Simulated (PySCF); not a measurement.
CaCl (calcium monochloride) (doublet)

| atom | x (Å) | y (Å) | z (Å) |
| --- | --- | --- | --- |
| Cl | 1.2138 | -0.0062 | -0.0052 |
| Ca | -1.2083 | 0.0088 | -0.0231 |

Geometry: PBE0-D3(BJ)/def2-SVP.

These are results of UKS B3LYP, IGLO-III on Cl, def2-TZVP-core on Ca, non-relativistic, mean-field spin-orbit, GIAO (PySCF 2.14.0, density-fitted response routines), not measurements.

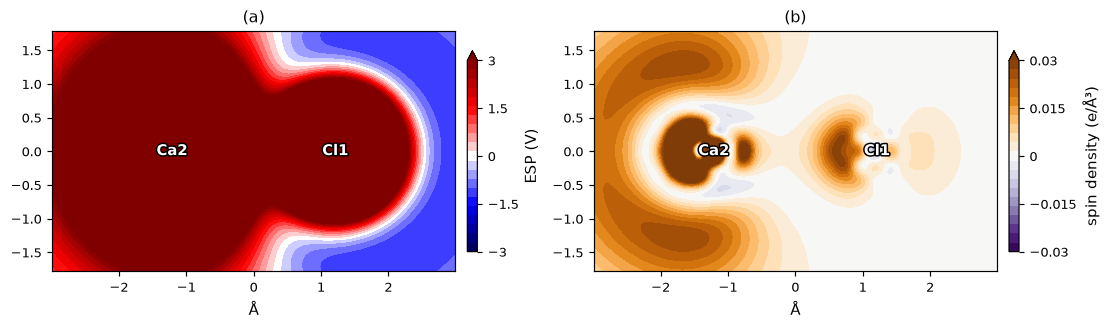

Figure 1. (a) electrostatic potential; (b) spin density (α minus β) on a plane that holds the molecular axis.

**Describe what can be read from this map.**

- The plane passes through Cl and Ca nuclei.
- The unpaired spin (1 electron) lies mostly on Ca2 (about 1.0), in electrons by Hirshfeld's partition.
- In this plane, outside the dense part of the molecule, the potential is most negative (−1.3 V) near Cl1.

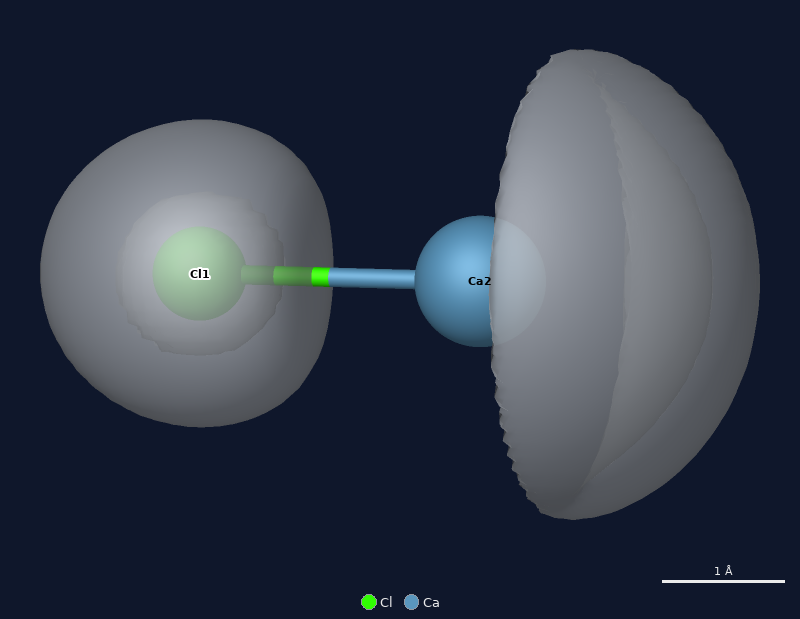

Figure 2. Isosurface of the ELF at 0.75 (grey), seen from one side. Only the valence region is drawn (cores and ρ < 0.01 e/Å³ removed).

**Where are the electrons localised?**

The ELF exceeds this value in one region wrapped around Ca (its valence shell) and one region wrapped around Cl (its valence shell). Profiles from the grid: Ca–Cl (2.42 Å): the ELF peaks at about 0.85 in the valence shell of Cl, 0.8 Å from its nucleus, and is about 0.25 at the midpoint (a closed-shell, largely ionic contact).

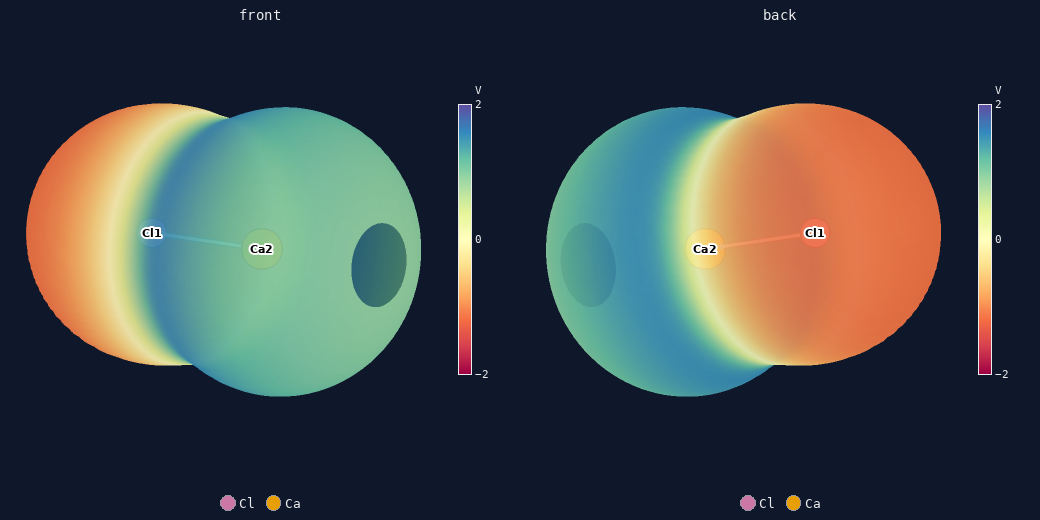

Figure 3. The electrostatic potential painted on the density surface at 0.001 e/bohr³, seen from the front and from behind; red is negative and blue positive.

**Describe the electrostatic potential map.**

The most negative region (about −1.2 V, or −28 kcal/mol for a unit charge) lies over Cl1, the most positive (about +1.5 V, or +35 kcal/mol for a unit charge) over Ca2.

Cost: the PySCF run behind this (2 atoms in its input) took 30 s (wall time) on one thread of Intel Xeon Platinum 8175M, with a peak memory of 0.46 GiB. The host was shared, so the time is rough.
